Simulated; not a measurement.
# C2H4AlN: rigid scan of one bond length

How does the energy of C2H4AlN change as one bond is stretched? Wanted for C2H4AlN: a rigid scan of one bond length.

Computed with the Python package of the program. Level of theory: PBE0+D4/6-31G*.

## 1. The structure

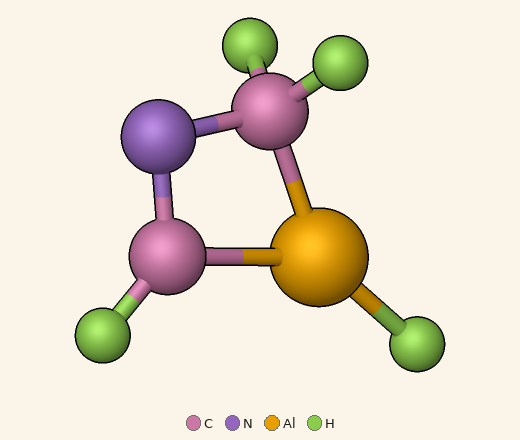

The starting structure, viewed from a chosen angle; carbon pink, nitrogen purple, aluminium amber, hydrogen green.

No structure file is read: the coordinates are typed or built in the script.

## 2. The code

The input, run_scan.py:

```python
# -*- coding: utf-8 -*-
'''Potential curve of C2H4AlN along one bond.'''

import logging
import sys

import dft as az
import numpy as np

logging.basicConfig(stream=sys.stdout, format='%(name)s: %(message)s')
logger = logging.getLogger('dft_job')
logger.setLevel(logging.INFO)

GEOMETRY = '''
C    -0.94920    0.63560   -0.46610
N     0.01930    1.38010   -0.02760
C     0.79180    0.24850    0.35910
Al   -0.19020   -1.10660   -0.09530
H    -1.94570    0.94840   -0.94050
H     1.01220    0.28760    1.46630
H     1.80540    0.22910   -0.19200
H    -0.45140   -2.67980   -0.15970
'''

c2h4aln = az.Crystal.molecule()
for line in GEOMETRY.strip().splitlines():
    symbol, *xyz = line.split()
    c2h4aln = c2h4aln.atom(symbol, [float(v) for v in xyz])

symbols = [site.symbol for site in c2h4aln.cartesian_sites]
start = np.array([site.position_ang for site in c2h4aln.cartesian_sites])
axis = (start[5] - start[2]) / np.linalg.norm(start[5] - start[2])
moving = [5]
lengths, energies = [0.994, 1.039, 1.084, 1.13, 1.175, 1.22, 1.265, 1.333], []
for length in lengths:
    xyz = start.copy()
    xyz[moving] += (length - np.linalg.norm(start[5] - start[2])) * axis
    point = az.Crystal.molecule()
    for symbol, place in zip(symbols, xyz):
        point = point.atom(symbol, place.tolist())
    calculation = point.calculation().basis(gaussian='6-31G*').functional('PBE0', dispersion='d4')
    summary = calculation.run().report
    energies.append(summary['free_energy_ev'])
    logger.info(f'r = {length:6.3f} A  E = {energies[-1]:.5f} eV  <S^2> = {abs(summary["mean_field"]["state"]["spin_squared"]):.3f}')

# quartic fit about the minimum
fit = np.polynomial.Polynomial.fit(lengths, np.array(energies) - min(energies), 4).convert()
roots = [r.real for r in fit.deriv().roots() if abs(r.imag) < 1e-9 and fit.deriv(2)(r.real) > 0]
r_e = min(roots, key=lambda r: abs(r - lengths[int(np.argmin(energies))]))
logger.info(f'minimum of the fit at {r_e:.4f} A, force constant {fit.deriv(2)(r_e):.2f} eV/A^2')
```

## 3. Launch

Started as:

```
$ python run_scan.py
```

What it wrote:

```text
dft_job: r =  0.994 A  E = -10214.14435 eV  <S^2> = 0.000
dft_job: r =  1.039 A  E = -10214.30971 eV  <S^2> = 0.000
dft_job: r =  1.084 A  E = -10214.38269 eV  <S^2> = 0.000
dft_job: r =  1.130 A  E = -10214.38398 eV  <S^2> = 0.000
dft_job: r =  1.175 A  E = -10214.33059 eV  <S^2> = 0.000
dft_job: r =  1.220 A  E = -10214.23649 eV  <S^2> = 0.000
dft_job: r =  1.265 A  E = -10214.11212 eV  <S^2> = 0.000
dft_job: r =  1.333 A  E = -10213.88471 eV  <S^2> = 0.000
dft_job: minimum of the fit at 1.1074 A, force constant 30.66 eV/A^2
```

Run time: 14 s. Hardware: 1 thread of Arm Neoverse V2, shared host; peak memory 0.2 GiB.

## 4. The runs side by side

One row for each of the 8 runs:

```
run  distance (Å)  energy from run 4 (eV)  SCF cycles  CPU time (s)
  1          0.99                  0.2396          17           1.7
  2          1.04                  0.0743          17           1.7
  3          1.08                  0.0013          17           1.7
  4          1.13                  0.0000          17           1.6
  5          1.18                  0.0534          16           1.6
  6          1.22                  0.1475          17           1.7
  7          1.26                  0.2719          17           1.7
  8          1.33                  0.4993          17           1.7
```

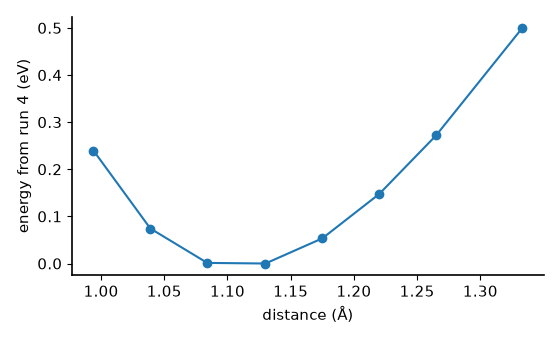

Energy against distance; lines join the points.

## 5. Outcome

```
                        quantity     value
bond length at the fit's minimum  1.1074 Å
                   runs compared         8
                 range of energy  0.499 eV
      lowest point, distance (Å)      1.13
```

**Reading.** The curve has its lowest point inside the range, at 1.13. The ends stand 0.24 and 0.499 eV above it. The distance scanned is the script's pair 2, 5. Notes:
- The rest of the molecule is held rigid at a force-field or estimated start geometry, and the basis set is modest; single-reference methods fail as a bond breaks.
- The orbitals are restricted, so S² is zero by construction.
